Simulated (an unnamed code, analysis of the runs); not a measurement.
# Conductance against length: trans-(CH=CH)1 chain with isocyanide ends, between Au (111) faces with adatoms, and longer members, part 3 of 6

Wanted: G and thermopower along the series, and a fit against length.

unnamed code; DFT PBE, plane waves, PAW; relaxation of a junction, electrodes held but for their tips (the session's first sound run).

So far, conductance of the junction (G₀): step 3 (the open system, 82 atoms, molecule oligoene 1, isocyanide …) 0.107.

### Step 5. Relaxing the junction, 86 atoms, molecule oligoene 2, isocyanide ends, units 2

This step: DFT PBE, plane waves, PAW; relaxation of a junction, electrodes held but for their tips (unnamed code).

System of this step: trans-(CH=CH)2 chain with isocyanide ends, between Au (111) faces with adatoms. The cell holds 86 atoms: 74 Au, 6 C, 2 N and 4 H. Cell: a = 8.825 Å, b = 8.825 Å, c = 33.655 Å, α = 90.0°, β = 90.0°, γ = 60.0°. Electrodes: Au (111) 3x3 face with an adatom; the apex atoms were set 12.375 Å apart; the free molecule is [C-]#[N+]/C=C/C=C/[N+]#[C-]. Regions: lower lead, 37 atoms (37 Au); bridge, 12 atoms (6 C, 2 N and 4 H); upper lead, 37 atoms (37 Au). The structure is stacked along c, and the current runs across the ab planes.

The bridge and the electrodes' tips relax, while 72 atoms stay at the lead's spacing, so that the ends still repeat as a lead.

input.yaml

```yaml
crystal:
  lattice:
    - [8.8246926292, 0.0, 0.0]
    - [4.4123463146, 7.6424079975, 0.0]
    - [0.0, 0.0, 33.6546757755]
  atoms:
    - { symbol: Au, position: [0.722222222, 0.722222222, 0.0] }
    - { symbol: Au, position: [0.722222222, 0.055555556, 0.0] }
    - { symbol: Au, position: [0.722222222, 0.388888889, 0.0] }
    - { symbol: Au, position: [0.055555556, 0.722222222, 0.0] }
    - { symbol: Au, position: [0.055555556, 0.055555556, 0.0] }
    - { symbol: Au, position: [0.055555556, 0.388888889, 0.0] }
    - { symbol: Au, position: [0.388888889, 0.722222222, 0.0] }
    - { symbol: Au, position: [0.388888889, 0.055555556, 0.0] }
    - { symbol: Au, position: [0.388888889, 0.388888889, 0.0] }
    - { symbol: Au, position: [0.833333333, 0.833333333, 0.071365332] }
    - { symbol: Au, position: [0.833333333, 0.166666667, 0.071365332] }
    - { symbol: Au, position: [0.833333333, 0.5, 0.071365332] }
    - { symbol: Au, position: [0.166666667, 0.833333333, 0.071365332] }
    - { symbol: Au, position: [0.166666667, 0.166666667, 0.071365332] }
    - { symbol: Au, position: [0.166666667, 0.5, 0.071365332] }
    - { symbol: Au, position: [0.5, 0.833333333, 0.071365332] }
    - { symbol: Au, position: [0.5, 0.166666667, 0.071365332] }
    - { symbol: Au, position: [0.5, 0.5, 0.071365332] }
    - { symbol: Au, position: [0.944444444, 0.944444444, 0.142730665] }
    - { symbol: Au, position: [0.944444444, 0.277777778, 0.142730665] }
    - { symbol: Au, position: [0.944444444, 0.611111111, 0.142730665] }
    - { symbol: Au, position: [0.277777778, 0.944444444, 0.142730665] }
    - { symbol: Au, position: [0.277777778, 0.277777778, 0.142730665] }
    - { symbol: Au, position: [0.277777778, 0.611111111, 0.142730665] }
    - { symbol: Au, position: [0.611111111, 0.944444444, 0.142730665] }
    - { symbol: Au, position: [0.611111111, 0.277777778, 0.142730665] }
    - { symbol: Au, position: [0.611111111, 0.611111111, 0.142730665] }
    - { symbol: Au, position: [0.055555556, 0.055555556, 0.214095997] }
    - { symbol: Au, position: [0.055555556, 0.388888889, 0.214095997] }
    - { symbol: Au, position: [0.055555556, 0.722222222, 0.214095997] }
    - { symbol: Au, position: [0.388888889, 0.055555556, 0.214095997] }
    - { symbol: Au, position: [0.388888889, 0.388888889, 0.214095997] }
    - { symbol: Au, position: [0.388888889, 0.722222222, 0.214095997] }
    - { symbol: Au, position: [0.722222222, 0.055555556, 0.214095997] }
    - { symbol: Au, position: [0.722222222, 0.388888889, 0.214095997] }
    - { symbol: Au, position: [0.722222222, 0.722222222, 0.214095997] }
    - { symbol: Au, position: [0.5, 0.5, 0.280465756] }
    - { symbol: C, position: [0.455869007, 0.500000041, 0.339821312] }
    - { symbol: "N", position: [0.430491038, 0.500000064, 0.373954317] }
    - { symbol: C, position: [0.397824925, 0.499999991, 0.416728937] }
    - { symbol: C, position: [0.511708764, 0.49999994, 0.44306985] }
    - { symbol: C, position: [0.488292825, 0.499999663, 0.485564848] }
    - { symbol: C, position: [0.602176515, 0.499999673, 0.511905802] }
    - { symbol: "N", position: [0.569510019, 0.499999669, 0.554680402] }
    - { symbol: C, position: [0.544131666, 0.49999979, 0.588813386] }
    - { symbol: H, position: [0.279813181, 0.49999991, 0.425725307] }
    - { symbol: H, position: [0.627871407, 0.500000052, 0.432149513] }
    - { symbol: H, position: [0.372130204, 0.499999415, 0.496485162] }
    - { symbol: H, position: [0.720188269, 0.499999847, 0.502909495] }
    - { symbol: Au, position: [0.5, 0.5, 0.648168912] }
    - { symbol: Au, position: [0.277777778, 0.277777778, 0.714538671] }
    - { symbol: Au, position: [0.277777778, 0.611111111, 0.714538671] }
    - { symbol: Au, position: [0.277777778, 0.944444444, 0.714538671] }
    - { symbol: Au, position: [0.611111111, 0.277777778, 0.714538671] }
    - { symbol: Au, position: [0.611111111, 0.611111111, 0.714538671] }
    - { symbol: Au, position: [0.611111111, 0.944444444, 0.714538671] }
    - { symbol: Au, position: [0.944444444, 0.277777778, 0.714538671] }
    - { symbol: Au, position: [0.944444444, 0.611111111, 0.714538671] }
    - { symbol: Au, position: [0.944444444, 0.944444444, 0.714538671] }
    - { symbol: Au, position: [0.388888889, 0.388888889, 0.785904003] }
    - { symbol: Au, position: [0.388888889, 0.722222222, 0.785904003] }
    - { symbol: Au, position: [0.388888889, 0.055555556, 0.785904003] }
    - { symbol: Au, position: [0.722222222, 0.388888889, 0.785904003] }
    - { symbol: Au, position: [0.722222222, 0.722222222, 0.785904003] }
    - { symbol: Au, position: [0.722222222, 0.055555556, 0.785904003] }
    - { symbol: Au, position: [0.055555556, 0.388888889, 0.785904003] }
    - { symbol: Au, position: [0.055555556, 0.722222222, 0.785904003] }
    - { symbol: Au, position: [0.055555556, 0.055555556, 0.785904003] }
    - { symbol: Au, position: [0.5, 0.5, 0.857269335] }
    - { symbol: Au, position: [0.5, 0.833333333, 0.857269335] }
    - { symbol: Au, position: [0.5, 0.166666667, 0.857269335] }
    - { symbol: Au, position: [0.833333333, 0.5, 0.857269335] }
    - { symbol: Au, position: [0.833333333, 0.833333333, 0.857269335] }
    - { symbol: Au, position: [0.833333333, 0.166666667, 0.857269335] }
    - { symbol: Au, position: [0.166666667, 0.5, 0.857269335] }
    - { symbol: Au, position: [0.166666667, 0.833333333, 0.857269335] }
    - { symbol: Au, position: [0.166666667, 0.166666667, 0.857269335] }
    - { symbol: Au, position: [0.611111111, 0.611111111, 0.928634668] }
    - { symbol: Au, position: [0.611111111, 0.944444444, 0.928634668] }
    - { symbol: Au, position: [0.611111111, 0.277777778, 0.928634668] }
    - { symbol: Au, position: [0.944444444, 0.611111111, 0.928634668] }
    - { symbol: Au, position: [0.944444444, 0.944444444, 0.928634668] }
    - { symbol: Au, position: [0.944444444, 0.277777778, 0.928634668] }
    - { symbol: Au, position: [0.277777778, 0.611111111, 0.928634668] }
    - { symbol: Au, position: [0.277777778, 0.944444444, 0.928634668] }
    - { symbol: Au, position: [0.277777778, 0.277777778, 0.928634668] }
kpoints:
  mp_grid: { grid: [2, 2, 1] }
scf:
  occupations: { method: fermi_dirac, width: 0.1 }
hamiltonian:
  xc: pbe
relax:
  constraints:
    - { sites: [0, 1, 2, 3, 4, 5, 6, 7, 8, 9, 10, 11, 12, 13, 14, 15, 16, 17, 18, 19, 20, 21, 22, 23, 24, 25, 26, 27, 28, 29, 30, 31, 32, 33, 34, 35, 50, 51, 52, 53, 54, 55, 56, 57, 58, 59, 60, 61, 62, 63, 64, 65, 66, 67, 68, 69, 70, 71, 72, 73, 74, 75, 76, 77, 78, 79, 80, 81, 82, 83, 84, 85] }
  f_tol: 0.05
  max_steps: 35
```

Command:

```sh
$ dft run input.yaml --threads 16 --pin off --max-ram 61440MiB --backend cuda --events-out ev --progress --plain --runs-dir out --max-vram 78GiB
```

Numbers of over 12 decimals in the logs are rounded to 6 here.

Output:

```text
Warning: the atoms were moved onto the symmetric positions of the space group found under crystal.symmetry.tolerance 1.0e-5 (fractional; no operation is sought that the atoms, as they stand in a round, miss by more than twice it, and no atom is moved by as much as it), and the run uses the moved positions. Before a round's move an operation carried an atom to 1.13e-5 Å from where it should land, the largest such dist [...]
[...]
SCF 1 converged in 10 iterations: F = -975375.354863 eV  dr2 = 6.64e-6
[...]
- { symbol: N, position: [0.531679, 0.501043, 0.554791] }
    - { symbol: C, position: [0.514567, 0.499792, 0.589698] }
    - { symbol: H, position: [0.308317, 0.488770, 0.417282] }
    - { symbol: H, position: [0.641316, 0.507750, 0.437744] }
    - { symbol: H, position: [0.358684, 0.492250, 0.490891] }
    - { symbol: H, position: [0.691683, 0.511230, 0.511352] }
[...]
- { symbol: Au, position: [0.944444, 0.277778, 0.928635] }
    - { symbol: Au, position: [0.277777778, 0.611111, 0.928635] }
    - { symbol: Au, position: [0.277778, 0.944444, 0.928635] }
    - { symbol: Au, position: [0.277778, 0.277778, 0.928635] }
[key lines of the parts left out:]
SCF converged after 7 iterations
```

It took 20 s on 1 × NVIDIA GB200 with 16 threads of Arm Neoverse V2, shared host; peak memory 1.8 GiB; 57 s of CPU time.

The steps of the relaxation:

```
step  energy less that of the first step (eV)  largest force component (eV/Å)
   1                                   0.0000                          3.6818
   2                                  -0.3756                          1.8865
   3                                  -0.5113                          0.4650
   4                                  -0.5283                          0.4692
   5                                  -0.5352                          0.1551
   6                                  -0.5384                          0.1118
   7                                  -0.5419                          0.0704
   8                                  -0.5434                          0.0449
```

The atoms that moved most (Å):

```
atom      dx      dy      dz  length
 H49  -0.202   0.086   0.284   0.359
 H46   0.202  -0.086  -0.284   0.359
 N44  -0.329   0.008   0.004   0.329
 N39   0.329  -0.008  -0.004   0.329
 C43  -0.240   0.025   0.137   0.278
 C40   0.240  -0.025  -0.137   0.278
 C45  -0.262  -0.002   0.030   0.264
 C38   0.262   0.002  -0.030   0.264
```

The largest force component on a free atom ends at 0.045 eV/Å, under the limit of 0.05. The apex atoms end 12.36 Å apart, and their nearest bridge atoms lie at 1.97 Å (Au–C) and 1.97 Å (Au–C).

### Step 6. Transmission between the leads, 86 atoms, molecule oligoene 2, isocyanide ends, units 2

This step: DFT PBE, plane waves, PAW; transmission of a junction between electrodes (unnamed code).

The transmission is computed for this geometry in the same way.

input.yaml

```yaml
crystal:
  lattice:
    - [8.8246926292, 0.0, 0.0]
    - [4.4123463146, 7.6424079975, 0.0]
    - [0.0, 0.0, 33.6546757755]
  atoms:
    - { symbol: Au, position: [0.722222222, 0.722222222, 3.7e-09] }
    - { symbol: Au, position: [0.722222222, 0.055555556, 3.7e-09] }
    - { symbol: Au, position: [0.722222222, 0.388888889, 3.7e-09] }
    - { symbol: Au, position: [0.055555556, 0.722222222, 3.7e-09] }
    - { symbol: Au, position: [0.055555556, 0.055555556, 3.7e-09] }
    - { symbol: Au, position: [0.055555556, 0.388888889, 3.7e-09] }
    - { symbol: Au, position: [0.388888889, 0.722222222, 3.7e-09] }
    - { symbol: Au, position: [0.388888889, 0.055555556, 3.7e-09] }
    - { symbol: Au, position: [0.388888889, 0.388888889, 3.7e-09] }
    - { symbol: Au, position: [0.833333333, 0.833333333, 0.0713653362] }
    - { symbol: Au, position: [0.833333333, 0.166666667, 0.0713653362] }
    - { symbol: Au, position: [0.833333333, 0.5, 0.0713653362] }
    - { symbol: Au, position: [0.166666667, 0.833333333, 0.0713653362] }
    - { symbol: Au, position: [0.166666667, 0.166666667, 0.0713653362] }
    - { symbol: Au, position: [0.166666667, 0.5, 0.0713653362] }
    - { symbol: Au, position: [0.5, 0.833333333, 0.0713653362] }
    - { symbol: Au, position: [0.5, 0.166666667, 0.0713653362] }
    - { symbol: Au, position: [0.5, 0.5, 0.0713653362] }
    - { symbol: Au, position: [0.944444444, 0.944444444, 0.1427306687] }
    - { symbol: Au, position: [0.944444444, 0.277777778, 0.1427306687] }
    - { symbol: Au, position: [0.944444444, 0.611111111, 0.1427306687] }
    - { symbol: Au, position: [0.277777778, 0.944444444, 0.1427306687] }
    - { symbol: Au, position: [0.277777778, 0.277777778, 0.1427306687] }
    - { symbol: Au, position: [0.277777778, 0.611111111, 0.1427306687] }
    - { symbol: Au, position: [0.611111111, 0.944444444, 0.1427306687] }
    - { symbol: Au, position: [0.611111111, 0.277777778, 0.1427306687] }
    - { symbol: Au, position: [0.611111111, 0.611111111, 0.1427306687] }
    - { symbol: Au, position: [0.055555556, 0.055555556, 0.2140960007] }
    - { symbol: Au, position: [0.055555556, 0.388888889, 0.2140960007] }
    - { symbol: Au, position: [0.055555556, 0.722222222, 0.2140960007] }
    - { symbol: Au, position: [0.388888889, 0.055555556, 0.2140960007] }
    - { symbol: Au, position: [0.388888889, 0.388888889, 0.2140960007] }
    - { symbol: Au, position: [0.388888889, 0.722222222, 0.2140960007] }
    - { symbol: Au, position: [0.722222222, 0.055555556, 0.2140960007] }
    - { symbol: Au, position: [0.722222222, 0.388888889, 0.2140960007] }
    - { symbol: Au, position: [0.722222222, 0.722222222, 0.2140960007] }
    - { symbol: Au, position: [0.498491628, 0.5036391183, 0.2806229192] }
    - { symbol: C, position: [0.485433161, 0.5002079993, 0.3389369047] }
    - { symbol: "N", position: [0.4683211993, 0.4989569117, 0.3738439527] }
    - { symbol: C, position: [0.4266793637, 0.4967529202, 0.4126654901] }
    - { symbol: C, position: [0.5231063895, 0.5015301459, 0.4440769462] }
    - { symbol: C, position: [0.4768936105, 0.4984698541, 0.4845577291] }
    - { symbol: C, position: [0.5733206363, 0.5032470798, 0.5159691852] }
    - { symbol: "N", position: [0.5316788007, 0.5010430883, 0.5547907226] }
    - { symbol: C, position: [0.514566839, 0.4997920007, 0.5896977706] }
    - { symbol: H, position: [0.3083165177, 0.4887695457, 0.4172824324] }
    - { symbol: H, position: [0.6413164169, 0.5077501514, 0.437743525] }
    - { symbol: H, position: [0.3586835831, 0.4922498486, 0.4908911503] }
    - { symbol: H, position: [0.6916834823, 0.5112304543, 0.5113522429] }
    - { symbol: Au, position: [0.501508372, 0.4963608817, 0.6480117561] }
    - { symbol: Au, position: [0.277777778, 0.277777778, 0.7145386747] }
    - { symbol: Au, position: [0.277777778, 0.611111111, 0.7145386747] }
    - { symbol: Au, position: [0.277777778, 0.944444444, 0.7145386747] }
    - { symbol: Au, position: [0.611111111, 0.277777778, 0.7145386747] }
    - { symbol: Au, position: [0.611111111, 0.611111111, 0.7145386747] }
    - { symbol: Au, position: [0.611111111, 0.944444444, 0.7145386747] }
    - { symbol: Au, position: [0.944444444, 0.277777778, 0.7145386747] }
    - { symbol: Au, position: [0.944444444, 0.611111111, 0.7145386747] }
    - { symbol: Au, position: [0.944444444, 0.944444444, 0.7145386747] }
    - { symbol: Au, position: [0.388888889, 0.388888889, 0.7859040067] }
    - { symbol: Au, position: [0.388888889, 0.722222222, 0.7859040067] }
    - { symbol: Au, position: [0.388888889, 0.055555556, 0.7859040067] }
    - { symbol: Au, position: [0.722222222, 0.388888889, 0.7859040067] }
    - { symbol: Au, position: [0.722222222, 0.722222222, 0.7859040067] }
    - { symbol: Au, position: [0.722222222, 0.055555556, 0.7859040067] }
    - { symbol: Au, position: [0.055555556, 0.388888889, 0.7859040067] }
    - { symbol: Au, position: [0.055555556, 0.722222222, 0.7859040067] }
    - { symbol: Au, position: [0.055555556, 0.055555556, 0.7859040067] }
    - { symbol: Au, position: [0.5, 0.5, 0.8572693392] }
    - { symbol: Au, position: [0.5, 0.833333333, 0.8572693392] }
    - { symbol: Au, position: [0.5, 0.166666667, 0.8572693392] }
    - { symbol: Au, position: [0.833333333, 0.5, 0.8572693392] }
    - { symbol: Au, position: [0.833333333, 0.833333333, 0.8572693392] }
    - { symbol: Au, position: [0.833333333, 0.166666667, 0.8572693392] }
    - { symbol: Au, position: [0.166666667, 0.5, 0.8572693392] }
    - { symbol: Au, position: [0.166666667, 0.833333333, 0.8572693392] }
    - { symbol: Au, position: [0.166666667, 0.166666667, 0.8572693392] }
    - { symbol: Au, position: [0.611111111, 0.611111111, 0.9286346717] }
    - { symbol: Au, position: [0.611111111, 0.944444444, 0.9286346717] }
    - { symbol: Au, position: [0.611111111, 0.277777778, 0.9286346717] }
    - { symbol: Au, position: [0.944444444, 0.611111111, 0.9286346717] }
    - { symbol: Au, position: [0.944444444, 0.944444444, 0.9286346717] }
    - { symbol: Au, position: [0.944444444, 0.277777778, 0.9286346717] }
    - { symbol: Au, position: [0.277777778, 0.611111111, 0.9286346717] }
    - { symbol: Au, position: [0.277777778, 0.944444444, 0.9286346717] }
    - { symbol: Au, position: [0.277777778, 0.277777778, 0.9286346717] }
kpoints:
  mp_grid: { grid: [4, 4, 1] }
scf:
  occupations: { method: fermi_dirac, width: 0.1 }
hamiltonian:
  xc: pbe
output:
  transmission: { leads: [[77, 0]], e_range: [-0.7, 0.7], de: 0.035, kmesh: [4, 4] }
  dos: { projected: true, e_range: [-5, 4] }
  write_potential: true
  write_density: true
  volumetric_format: npy
```

Output:

```text
[...]
Crystal: 86 atoms, lattice volume = 2269.735 Å³
Basis set: ecut = 420 eV, 44423 PW (Γ)
Bands: 867, of which v1, the nominal top of the filled ones, is band 722 counted from 1 (721 counted from 0)
Symmetry: 2 space group operations
[...]
k-points: 10 of 16
[...]
transmission: 520 of 520 steps passed
[...]
SCF converged after 11 iterations
[...]
--- Transmission ---
  basis      : 595 plane waves across, 52 finite elements along
  points     : 10, standing for a mesh of 4 x 4
  on the GPU : 10 of these points
[...]
filled         : 0.2 meV over the level at which it is neutral
    channels       : 7.687500e0 a spin
[...]
junction   : crystal 0 to crystal 0, -0.50 to 30.75 Å
    transmission   : 8.724331e-2 a spin
[...]
resistance     : 8.7215e-2 Ω µm² beyond half of each lead's own
```

The job ended after 3.2 min (1 × NVIDIA GB200 with 16 threads; peak memory 19 GiB).

The transmission, one spin by energy, zero at the Fermi level:

```
energy (eV)  transmission, one spin
     -0.700                 0.00426
     -0.595                 0.00534
     -0.490                 0.00694
     -0.385                  0.0102
     -0.280                  0.0156
     -0.175                  0.0263
     -0.070                  0.0506
      0.000                  0.0872
      0.070                   0.170
      0.175                   0.591
      0.245                   0.969
      0.280                   0.888
      0.385                   0.328
      0.490                   0.144
      0.595                  0.0900
      0.700                  0.0662
```

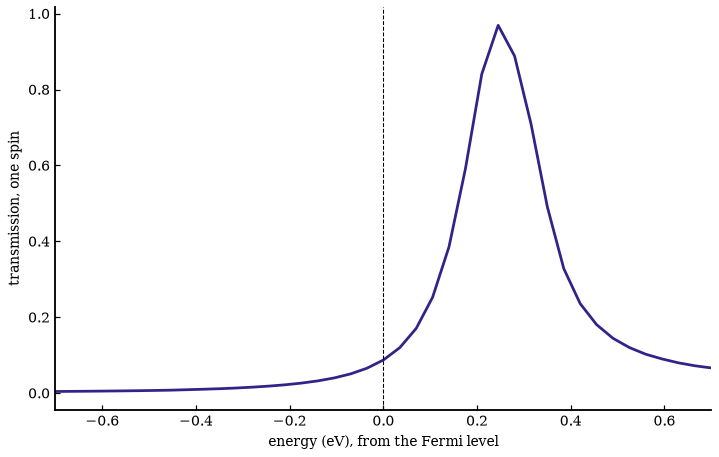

Transmission, one spin, plotted against energy.

The conductance is 0.0985 G₀. The conductance is 0.92 times that of the last run that gave one. The lead's Hamiltonian steps by 21.6 meV, which the program lets pass, though it counts in the error estimate. The largest term of the program's error estimate is 40 %, from the steps of its leads' Hamiltonians or their offsets.

### Step 7. Conductance and thermopower from T(E), 86 atoms

This step: Landauer integrals over the computed T(E), interpolated linearly between its energies (analysis of the runs above).

The thermopower is -72.6 μV/K. The Lorenz ratio is 1.22, where the Wiedemann-Franz law gives 1. These values rest on a semilocal level alignment and on the mesh across the current. Moving the level by up to 0.1 eV either way gives -81 to -54 μV/K.

(Continued in part 4 of 6.)

[Logs are printed without paths, hosts, clocks, repeated set-up lines and the standing remarks that a program may print on its own settings, such as how far it seeks lower states.]

[Hosts, paths, dates, database ids (printed as entryN), source tags and the programs' standing remarks are cut or masked in the printed files.]
